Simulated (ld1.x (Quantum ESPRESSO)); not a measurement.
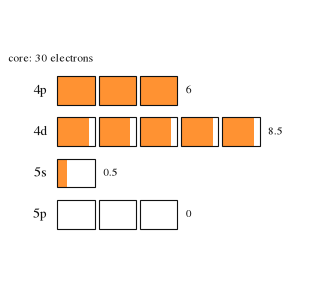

The valence shells of the reference configuration: a box for each of the 2l + 1 orbitals, shaded by the share of the shell that is filled, with the electron count at the right.

## Rh: pseudopotential generation (part 1 of 2)

System: rhodium (Rh, Z = 45), core [Ar] 3d10 4s2, reference valence 4p6 4d8.5 5s0.5 5p0, valence charge 15.
Method: PAW potential, PBE, non-relativistic, made with ld1.x (Quantum ESPRESSO) 7.5.

The input:
```
 &input
   title='Rh', zed=45., rel=0, dft='PBE', iswitch=3,
   config='[Kr] 4d8.5 4f-2 5s0.5 5p0',
   nld=4, rlderiv=3.75, eminld=-5.0, emaxld=5.0, deld=0.02
 /
 &inputp
   pseudotype=3, lpaw=.true., tm=.true., lloc=-2, rcloc=1.45,
   nlcc=.true., new_core_ps=.true., rcore=1.10,
   which_augfun='PSQ', rmatch_augfun_nc=.true.,
   file_pseudopw='Rh.UPF', file_wfcaegen='ae.wfc', file_wfcncgen='nc.wfc', file_beta='beta', file_chi='chi', file_wfcusgen='us.wfc'
 /
8
5S  1  0   0.50   0.00  2.55  3.45  0.0
5S  1  0   0.00   4.20  2.55  3.45  0.0
4P  2  1   6.00   0.00  1.45  1.65  0.0
5P  3  1   0.00   0.00  1.45  1.65  0.0
4D  3  2   8.50   0.00  1.75  2.15  0.0
4D  3  2   0.00   0.05  1.75  2.15  0.0
4F  4  3  -2.00   0.03  2.10  2.80  0.0
4F  4  3  -2.00   2.85  2.10  2.80  0.0
 &test
   configts(1)='4p6 4d8.5 5s0.5 5p0'
 /
```

Input of the test run:
```
 &input
   title='Rh', zed=45., rel=0, dft='PBE', iswitch=2,
   config='[Kr] 4d8.5 4f-2 5s0.5 5p0'
 /
 &test
   file_pseudo='Rh.UPF', nconf=8,
   configts(1)='4p6 4d8.5 5s0.5 5p0',
   configts(2)='4p6 4d8 5s1 5p0',
   configts(3)='4p6 4d8 5s0 5p0',
   configts(4)='4p6 4d7 5s0 5p0',
   configts(5)='4p6 4d6 5s0 5p0',
   configts(6)='4p6 4d8 5s0 5p1',
   configts(7)='4p5 4d8 5s1 5p0',
   configts(8)='4p6 4d7 5s1 5p1'
 /
```

Command:
```bash
ld1.x < Rh.in > Rh.out
```

Output:
```
     Program LD1 v.7.5
     --------------------------- All-electron run ----------------------------

     Rh

     atomic number is 45.00
     dft =PBE   lsd =0 sic =0 latt =0  beta=0.20 tr2=1.0E-14
     Exchange-correlation= PBE
                           (   1   4   3   4   0   0   0)
     mesh =1233 r(mesh) =  98.82371 a.u. xmin = -7.00 dx = 0.01250
     1 Ry =  13.60569312 eV

     n l     nl                  e(Ry)          e(Ha)          e(eV)
     1 0     1S 1( 2.00)     -1644.1989      -822.0994    -22370.4650
     2 0     2S 1( 2.00)      -233.6993      -116.8496     -3179.6408
     2 1     2P 1( 6.00)      -216.6464      -108.3232     -2947.6246
     3 0     3S 1( 2.00)       -41.4668       -20.7334      -564.1844
     3 1     3P 1( 6.00)       -34.7134       -17.3567      -472.3003
     4 0     4S 1( 2.00)        -5.5203        -2.7601       -75.1070
     4 1     4P 1( 6.00)        -3.4792        -1.7396       -47.3368
     3 2     3D 1(10.00)       -22.2698       -11.1349      -302.9955
     4 2     4D 1( 8.50)        -0.3614        -0.1807        -4.9174
     5 0     5S 1( 0.50)        -0.2505        -0.1253        -3.4086
     5 1     5P 1( 0.00)        -0.0448        -0.0224        -0.6090

     final scf error:  4.6E-15 reached in  25 iterations

     Etot =   -9375.288164 Ry,   -4687.644082 Ha, -127557.293697 eV

     Ekin =    9371.120248 Ry,    4685.560124 Ha,  127500.586317 eV
     Encl =  -22328.203968 Ry,  -11164.101984 Ha, -303790.691172 eV
     Eh   =    3853.293135 Ry,    1926.646567 Ha,   52426.723902 eV
     Exc  =    -271.497579 Ry,    -135.748790 Ha,   -3693.912745 eV

     normalization and overlap integrals

     s(1S/1S) =  1.000000  <r> =   0.0339  <r2> =    0.0015  r(max) =   0.0225
     s(2S/2S) =  1.000000  <r> =   0.1473  <r2> =    0.0255  r(max) =   0.1247
     s(2P/2P) =  1.000000  <r> =   0.1260  <r2> =    0.0193  r(max) =   0.0984
     s(3S/3S) =  1.000000  <r> =   0.4030  <r2> =    0.1856  r(max) =   0.3609
     s(3P/3P) =  1.000000  <r> =   0.3959  <r2> =    0.1819  r(max) =   0.3520
     s(4S/4S) =  1.000000  <r> =   1.0116  <r2> =    1.1606  r(max) =   0.9101
     s(4P/4P) =  1.000000  <r> =   1.0979  <r2> =    1.3842  r(max) =   0.9568
     s(3D/3D) =  1.000000  <r> =   0.3700  <r2> =    0.1634  r(max) =   0.2918
     s(4D/4D) =  1.000000  <r> =   1.6201  <r2> =    3.3276  r(max) =   1.1398
     s(5S/5S) =  1.000000  <r> =   3.5969  <r2> =   15.1338  r(max) =   2.8387
     s(5P/5P) =  1.000000  <r> =   5.9260  <r2> =   42.8959  r(max) =   4.3420

     ------------------------ End of All-electron run ------------------------

     --------------------- Generating PAW atomic setup --------------------

      Generating local potential from pseudized AE potential:
      Matching radius rcloc =   1.4500
      Enforcing V''(0)=0 (lloc=-2)

      Local pseudo, rcloc= 1.445 Estimated cut-off energy=    15.48 Ry

      Computing core charge for nlcc:

       r > 1.11 : true rho core
      Core charge pseudized with two Bessel functions
      Integrated core pseudo-charge :   3.91
      Wfc-us  5S rcutus= 3.467  Estimated cut-off energy=     3.90 Ry
      Wfc-us  5S rcutus= 3.467  Estimated cut-off energy=     5.70 Ry
      Wfc-us  4P rcutus= 1.638  Estimated cut-off energy=    31.41 Ry
      Wfc-us  5P rcutus= 1.638  Estimated cut-off energy=    56.39 Ry
      Wfc-us  4D rcutus= 2.156  Estimated cut-off energy=    25.14 Ry
      Wfc-us  4D rcutus= 2.156  Estimated cut-off energy=    29.06 Ry
      Wfc-us  4F rcutus= 2.769  Estimated cut-off energy=    18.05 Ry
      Wfc-us  4F rcutus= 2.769  Estimated cut-off energy=    24.26 Ry

     Required augmentation: PSQ   radius:    3.450000

     Q pseudized with Bessel functions
     Expected ecutrho=     246.1496 due to l1=  1   l2=  3

     Estimated PAW energy = -408.742593 Ryd

     The PAW screened D coefficients
     1.30665     4.25574     0.00000     0.00000     0.00000     0.00000
     0.00000     0.00000
     4.25574    14.14543     0.00000     0.00000     0.00000     0.00000
     0.00000     0.00000
     0.00000     0.00000    -1.07813    -0.02514     0.00000     0.00000
     0.00000     0.00000
     0.00000     0.00000    -0.02514    -0.04286     0.00000     0.00000
     0.00000     0.00000
     0.00000     0.00000     0.00000     0.00000    -0.57423    -0.31127
     0.00000     0.00000
     0.00000     0.00000     0.00000     0.00000    -0.31127    -0.16583
     0.00000     0.00000
     0.00000     0.00000     0.00000     0.00000     0.00000     0.00000
    -0.00616    -0.00861
     0.00000     0.00000     0.00000     0.00000     0.00000     0.00000
    -0.00861     0.18265

     The PAW descreened D coefficients (US)
     0.19887    -0.18027     0.00000     0.00000     0.00000     0.00000
     0.00000     0.00000
    -0.18027    -4.92533     0.00000     0.00000     0.00000     0.00000
     0.00000     0.00000
     0.00000     0.00000    -0.59063    -0.43920     0.00000     0.00000
     0.00000     0.00000
     0.00000     0.00000    -0.43920    -0.22618     0.00000     0.00000
     0.00000     0.00000
     0.00000     0.00000     0.00000     0.00000     2.04722     1.35756
     0.00000     0.00000
     0.00000     0.00000     0.00000     0.00000     1.35756     0.88794
     0.00000     0.00000
     0.00000     0.00000     0.00000     0.00000     0.00000     0.00000
     1.11197     0.05461
     0.00000     0.00000     0.00000     0.00000     0.00000     0.00000
     0.05461     0.64304

     ------------------- End of pseudopotential generation -------------------

     --------------------------- All-electron run ----------------------------

     Rh

     atomic number is 45.00
     dft = SLA  PW   PBX  PBC   lsd =0 sic =0 latt =0  beta=0.20 tr2=1.0E-14
     Exchange-correlation=  SLA  PW   PBX  PBC
                           (   1   4   3   4   0   0   0)
     mesh =1233 r(mesh) =  98.82371 a.u. xmin = -7.00 dx = 0.01250
     1 Ry =  13.60569312 eV

     n l     nl                  e(Ry)          e(Ha)          e(eV)
     1 0     1S 1( 2.00)     -1644.1989      -822.0994    -22370.4650
     2 0     2S 1( 2.00)      -233.6993      -116.8496     -3179.6408
     2 1     2P 1( 6.00)      -216.6464      -108.3232     -2947.6246
     3 0     3S 1( 2.00)       -41.4668       -20.7334      -564.1844
     3 1     3P 1( 6.00)       -34.7134       -17.3567      -472.3003
     4 0     4S 1( 2.00)        -5.5203        -2.7601       -75.1070
     4 1     4P 1( 6.00)        -3.4792        -1.7396       -47.3368
     3 2     3D 1(10.00)       -22.2698       -11.1349      -302.9955
     4 2     4D 1( 8.50)        -0.3614        -0.1807        -4.9174
     5 0     5S 1( 0.50)        -0.2505        -0.1253        -3.4086
     5 1     5P 1( 0.00)        -0.0448        -0.0224        -0.6090

     final scf error:  4.6E-15 reached in  25 iterations

     Etot =   -9375.288164 Ry,   -4687.644082 Ha, -127557.293697 eV

     Ekin =    9371.120248 Ry,    4685.560124 Ha,  127500.586317 eV
     Encl =  -22328.203968 Ry,  -11164.101984 Ha, -303790.691172 eV
     Eh   =    3853.293135 Ry,    1926.646567 Ha,   52426.723902 eV
     Exc  =    -271.497579 Ry,    -135.748790 Ha,   -3693.912745 eV

     normalization and overlap integrals

     s(1S/1S) =  1.000000  <r> =   0.0339  <r2> =    0.0015  r(max) =   0.0225
     s(2S/2S) =  1.000000  <r> =   0.1473  <r2> =    0.0255  r(max) =   0.1247
     s(2P/2P) =  1.000000  <r> =   0.1260  <r2> =    0.0193  r(max) =   0.0984
     s(3S/3S) =  1.000000  <r> =   0.4030  <r2> =    0.1856  r(max) =   0.3609
     s(3P/3P) =  1.000000  <r> =   0.3959  <r2> =    0.1819  r(max) =   0.3520
     s(4S/4S) =  1.000000  <r> =   1.0116  <r2> =    1.1606  r(max) =   0.9101
     s(4P/4P) =  1.000000  <r> =   1.0979  <r2> =    1.3842  r(max) =   0.9568
     s(3D/3D) =  1.000000  <r> =   0.3700  <r2> =    0.1634  r(max) =   0.2918
     s(4D/4D) =  1.000000  <r> =   1.6201  <r2> =    3.3276  r(max) =   1.1398
     s(5S/5S) =  1.000000  <r> =   3.5969  <r2> =   15.1338  r(max) =   2.8387
     s(5P/5P) =  1.000000  <r> =   5.9260  <r2> =   42.8959  r(max) =   4.3420

     ------------------------ End of All-electron run ------------------------

     Computing logarithmic derivative in   3.76071
     Computing logarithmic derivative in   3.76071
     Computing the partial wave expansion
     R is outside the sphere for l=    0 j= 0.00
     R is outside the sphere for l=    0 j= 0.00
     R is outside the sphere for l=    1 j= 0.00
     R is outside the sphere for l=    1 j= 0.00
     R is outside the sphere for l=    2 j= 0.00
     R is outside the sphere for l=    2 j= 0.00
     R is outside the sphere for l=    3 j= 0.00
     R is outside the sphere for l=    3 j= 0.00

     ---------------------- Testing the pseudopotential ----------------------

     Rh

     atomic number is 45.00   valence charge is 15.00
     dft = SLA  PW   PBX  PBC   lsd =0 sic =0 latt =0  beta=0.20 tr2=1.0E-14
     mesh =1233 r(mesh) =  98.82371 xmin = -7.00 dx = 0.01250

     n l     nl             e AE (Ry)        e PS (Ry)    De AE-PS (Ry)
     2 1     4P   1( 6.00)       -3.47919       -3.47919        0.00000
     3 2     4D   1( 8.50)       -0.36142       -0.36142        0.00000
     1 0     5S   1( 0.50)       -0.25053       -0.25053        0.00000
     3 1     5P   1( 0.00)       -0.04476       -0.04477        0.00001

     eps = 4.7E-15  iter =  1

     Etot =   -9375.288164 Ry,   -4687.644082 Ha, -127557.293697 eV
     Etotps =  -408.742593 Ry,    -204.371296 Ha,   -5561.226284 eV

     Ekin =     240.982830 Ry,     120.491415 Ha,    3278.738438 eV
     Encl =    -521.734393 Ry,    -260.867197 Ha,   -7098.558048 eV
     Ehrt =     143.506549 Ry,      71.753275 Ha,    1952.506072 eV
     Ecxc =    -271.497579 Ry,    -135.748790 Ha,   -3693.912746 eV
     (Ecc =      -5.468225 Ry,      -2.734112 Ha,     -74.398985 eV)

     ---------------------- End of pseudopotential test ----------------------
```

Output of the test run (extracts):
```
     ---------------------- Testing the pseudopotential ----------------------

     Rh

     atomic number is 45.00   valence charge is 15.00
     dft =SLA  PW   PBX  PBC   lsd =0 sic =0 latt =0  beta=0.20 tr2=1.0E-14
     mesh =1233 r(mesh) =  98.82371 xmin = -7.00 dx = 0.01250

     n l     nl             e AE (Ry)        e PS (Ry)    De AE-PS (Ry)
     2 1     4P   1( 6.00)       -3.47919       -3.47919        0.00000
     3 2     4D   1( 8.50)       -0.36142       -0.36142        0.00000
     1 0     5S   1( 0.50)       -0.25053       -0.25053        0.00000
     3 1     5P   1( 0.00)       -0.04476       -0.04477        0.00001

     eps = 4.8E-15  iter =  1

     Etot =   -9375.288164 Ry,   -4687.644082 Ha, -127557.293697 eV
     Etotps =  -408.742593 Ry,    -204.371296 Ha,   -5561.226285 eV

     Ekin =     240.982830 Ry,     120.491415 Ha,    3278.738438 eV
     Encl =    -521.734393 Ry,    -260.867197 Ha,   -7098.558048 eV
     Ehrt =     143.506549 Ry,      71.753275 Ha,    1952.506072 eV
     Ecxc =    -271.497579 Ry,    -135.748790 Ha,   -3693.912746 eV
     (Ecc =      -5.468225 Ry,      -2.734112 Ha,     -74.398985 eV)

     ---------------------- End of pseudopotential test ----------------------

     ---------------------- Testing the pseudopotential ----------------------

     Rh

     atomic number is 45.00   valence charge is 15.00
     dft =SLA  PW   PBX  PBC   lsd =0 sic =0 latt =0  beta=0.20 tr2=1.0E-14
     mesh =1233 r(mesh) =  98.82371 xmin = -7.00 dx = 0.01250

     n l     nl             e AE (Ry)        e PS (Ry)    De AE-PS (Ry)
     2 1     4P   1( 6.00)       -3.60528       -3.60611        0.00083
     3 2     4D   1( 8.00)       -0.46365       -0.46408        0.00043
     1 0     5S   1( 1.00)       -0.28916       -0.28918        0.00003
     3 1     5P   1( 0.00)       -0.06340       -0.06344        0.00004

     eps = 1.4E-15  iter =  9

     Etot =   -9375.217081 Ry,   -4687.608541 Ha, -127556.326567 eV
     Etotps =  -408.671421 Ry,    -204.335710 Ha,   -5560.257936 eV
     dEtot_ae =       0.071083 Ry
     dEtot_ps =       0.071172 Ry,   Delta E=      -0.000090 Ry

     Ekin =     240.782708 Ry,     120.391354 Ha,    3276.015630 eV
     Encl =    -519.962234 Ry,    -259.981117 Ha,   -7074.446590 eV
     Ehrt =     141.814320 Ry,      70.907160 Ha,    1929.482125 eV
     Ecxc =    -271.306215 Ry,    -135.653107 Ha,   -3691.309101 eV
     (Ecc =      -5.468225 Ry,      -2.734112 Ha,     -74.398985 eV)

     ---------------------- End of pseudopotential test ----------------------

     ---------------------- Testing the pseudopotential ----------------------

     Rh

     atomic number is 45.00   valence charge is 15.00
     dft =SLA  PW   PBX  PBC   lsd =0 sic =0 latt =0  beta=0.20 tr2=1.0E-14
     mesh =1233 r(mesh) =  98.82371 xmin = -7.00 dx = 0.01250

     n l     nl             e AE (Ry)        e PS (Ry)    De AE-PS (Ry)
     2 1     4P   1( 6.00)       -4.15994       -4.16030        0.00037
     3 2     4D   1( 8.00)       -1.01282       -1.01300        0.00019
     1 0     5S   1( 0.00)       -0.74651       -0.74641       -0.00010
     3 1     5P   1( 0.00)       -0.44355       -0.44354       -0.00002

     eps = 3.6E-16  iter =  7

     Etot =   -9374.705047 Ry,   -4687.352524 Ha, -127549.359993 eV
     Etotps =  -408.159449 Ry,    -204.079725 Ha,   -5553.292209 eV
     dEtot_ae =       0.583116 Ry
     dEtot_ps =       0.583144 Ry,   Delta E=      -0.000027 Ry

     Ekin =     240.433324 Ry,     120.216662 Ha,    3271.262019 eV
     Encl =    -511.361746 Ry,    -255.680873 Ha,   -6957.430985 eV
     Ehrt =     133.783524 Ry,      66.891762 Ha,    1820.217568 eV
     Ecxc =    -271.014551 Ry,    -135.507275 Ha,   -3687.340810 eV
     (Ecc =      -5.468225 Ry,      -2.734112 Ha,     -74.398985 eV)

     ---------------------- End of pseudopotential test ----------------------
```

(Continued in part 2.) Outcome of the run: generated, but the overlap operator is not positive, so unusable.

The run behind this took 1.9 s of wall time on one thread (processor not recorded).
